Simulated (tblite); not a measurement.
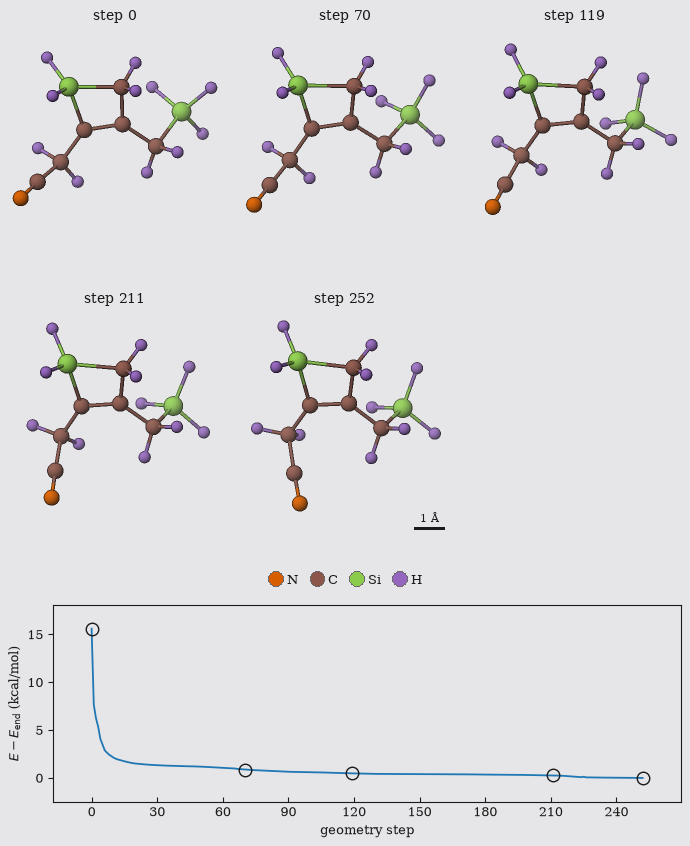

Frames of a relaxation of C₆H₁₁NSi₂, marked on the history of the run. The picture is a ball-and-stick view, seen from a free direction.

Computed with GFN2-xTB geometry optimisation, gas phase (tblite). 

> Describe the path.

After 252 geometry steps the energy has fallen by 15.6 kcal/mol. The largest move after the best rigid fit is that of the N atom, 2.12 Å. Largest moves by element: N 2.12 Å, H 1.40 Å, C 1.18 Å, Si 0.57 Å. Near-neighbour distances that change, for instance: C–Si 1.804 → 1.924 Å, C–Si 1.843 → 1.884 Å, C–C 1.480 → 1.440 Å, C–Si 1.882 → 1.912 Å. Bond angles that change, for instance: C–C–C 97.1° → 104.2°, C–C–Si 130.4° → 137.3°, C–C–H 114.4° → 108.2°. Among other motions, torsion angles change about C–C by about 55°, C–Si by about 30°, C–C by about 25°. From step 0 to 70: an H atom moves most (0.64 Å), energy −14.7 kcal/mol. From step 70 to 119: an H atom moves most (0.80 Å), energy −0.40 kcal/mol. From step 119 to 211: the N atom moves most (0.73 Å), energy −0.21 kcal/mol. From step 211 to 252: the N atom moves most (0.75 Å), energy −0.26 kcal/mol.

```csv
step,"E − E(0), kcal/mol"
0,0.00
1,-7.96
2,-9.36
3,-10.25
4,-11.52
5,-12.12
6,-12.72
7,-12.96
8,-13.17
9,-13.33
10,-13.48
23,-14.16
35,-14.32
48,-14.40
61,-14.55
74,-14.78
86,-14.91
99,-15.00
112,-15.07
125,-15.16
137,-15.19
150,-15.20
163,-15.22
176,-15.24
188,-15.27
201,-15.31
214,-15.36
227,-15.54
239,-15.58
252,-15.60
```

Cost: the GFN2-xTB geometry optimisation behind this (20 atoms in its input) took 9.9 s on one thread of Intel Xeon at 2.5 GHz, with a peak memory of 0.18 GiB. The host was shared, so the time is rough.
